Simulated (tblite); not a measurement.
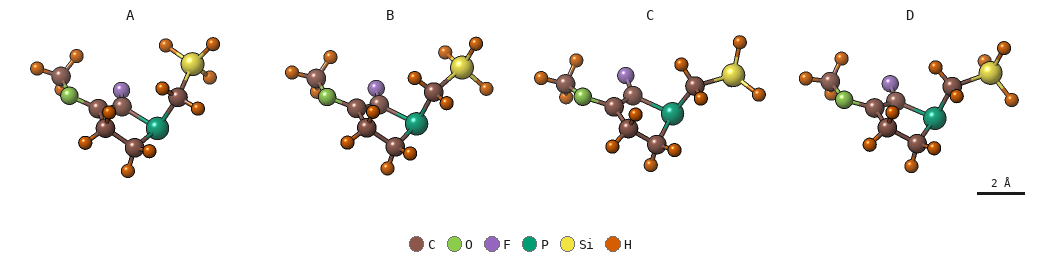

4 geometries from one relaxation of C₆H₁₂FOPSi, in shuffled order. Style: ball-and-stick. Shown at a tilt.

Theory: tblite 0.8.0, GFN2-xTB geometry optimisation, gas phase. 

Put them in the order of the run, from the start to the converged end.

Answer. C, D, B, A. They are steps 0, 149, 165, 230, at +1.115 eV, +0.119 eV, +0.064 eV relative to the last. The energy falls by 1.115 eV in 230 geometry steps. The atom that moves furthest after the best rigid fit is an H atom (2.56 Å). Largest moves by element: H 2.56 Å, Si 1.03 Å, F 0.94 Å, C 0.76 Å, P 0.69 Å, O 0.34 Å. Among the contacts that change: C–C 1.441 → 1.506 Å, C–C 1.468 → 1.530 Å, C–O 1.405 → 1.352 Å, C–P 1.868 → 1.823 Å. Among the angles between lasting bonds that change: O–C–C 120.3° → 131.4°, O–C–C 124.3° → 114.3°, P–C–C 100.0° → 108.9°. Groups turn about C–P by about 60°, C–Si by about 50°, C–O by about 25°. The run took 2.5 s on 1 thread of Arm Neoverse V1, on a shared host.
